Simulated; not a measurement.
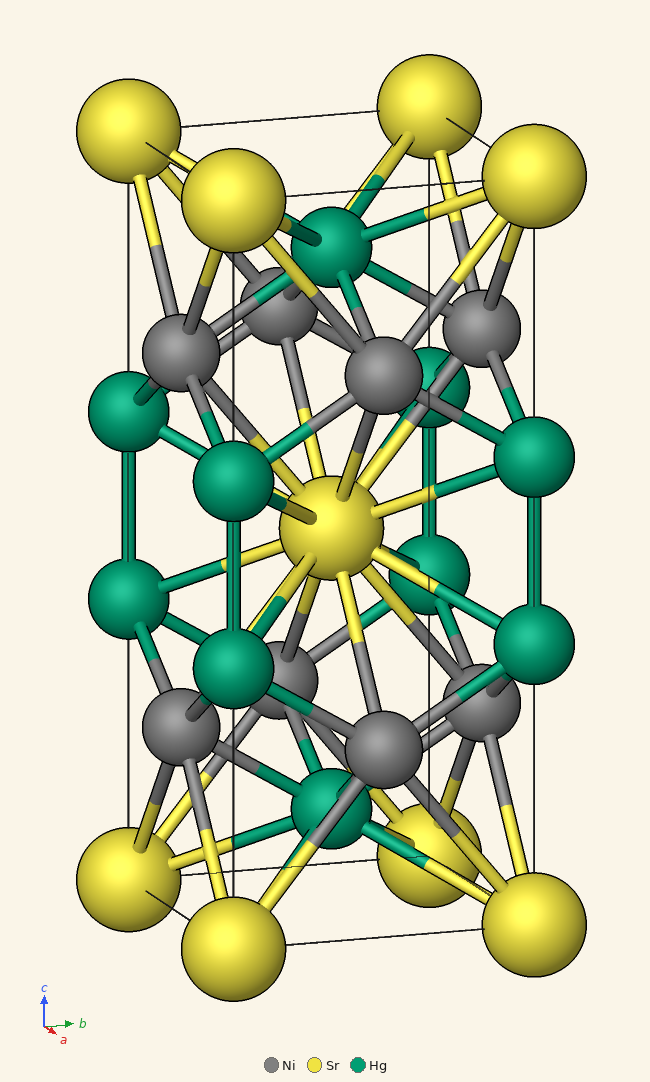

Structure drawing (ball-and-stick), viewed slightly off an axis. The conventional unit cell is outlined; an atom on or near a face, edge or corner is repeated at each equivalent position. Cell: a = 4.39 Å, b = 4.39 Å, c = 10.60 Å, α = 90.00°, β = 90.00°, γ = 90.00°.

The structure is a generated cell, made by putting these elements into a known structure type (the compound may or may not exist in this form); no relaxation was done. A calculation with the program used it as input.

### Explain the picture.

The structure is one of SrNi2Hg2. Space group I4/mmm (No. 139), lattice body-centred tetragonal. It belongs to the family called ThCr₂Si₂ type. The cell has 10 atoms, namely 2 Sr, 4 Ni, 4 Hg. The neighbours of Ni are four Sr and four Hg (about 3.4 Å to Sr, 2.6 Å to Hg). Each Sr atom is coordinated by eight Ni and eight Hg (about 3.4 Å to Ni, 3.4 Å to Hg). Hg is linked to four Ni, four Sr and one Hg (about 2.6 Å to Ni, 3.4 Å to Sr, 2.6 Å to Hg). The bonds build a three-dimensional framework.

Calculation details: unnamed code, DFT, PAW plane waves, PBE, spin-orbit; wavefunction cutoff 420 eV, k-points about 0.22 Å⁻¹ apart, Fermi-Dirac smearing of 0.1 eV, no moments seeded, so the run stays non-magnetic, spinor wavefunctions.

### Does it come out as a metal, or with a gap?

A metal: bands cross the Fermi level.

### What does a Bader analysis give?

Sr +1.38 e; Ni -0.08 e; Hg -0.61 e.

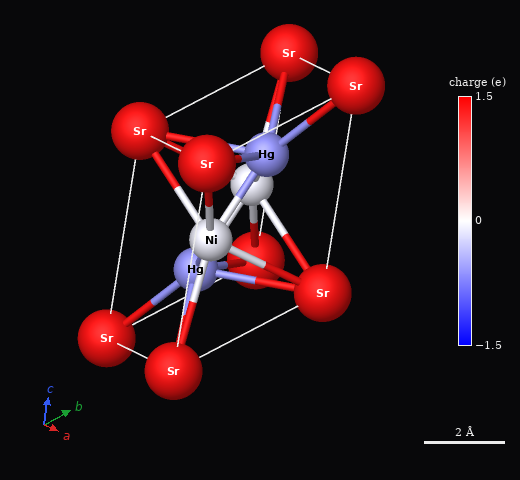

The atoms coloured by those charges. The run's cell of 5 atoms is drawn, so axes and origin can differ from the first picture.

### Has the structure come to rest?

No. The largest force is 0.87 eV/Å, on Hg. The pressure is 4.1 GPa, so the cell would expand. The stress isn't hydrostatic: its largest component is 7.0 GPa.

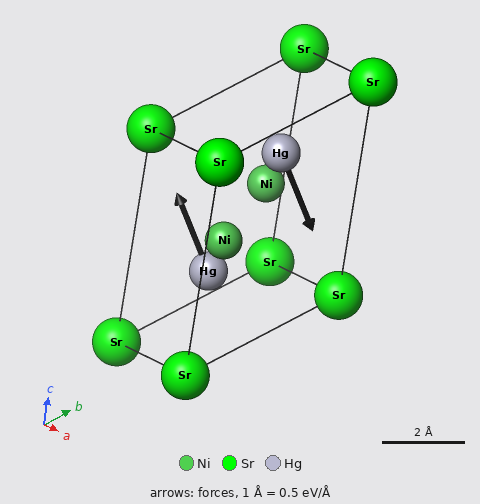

The forces as arrows. The run's cell of 5 atoms is drawn, so axes and origin can differ from the first picture.

Time and hardware: the run behind this (5 atoms in its input) took 4.9 min (wall time) on 2 threads (processor not recorded). The program was a development build.
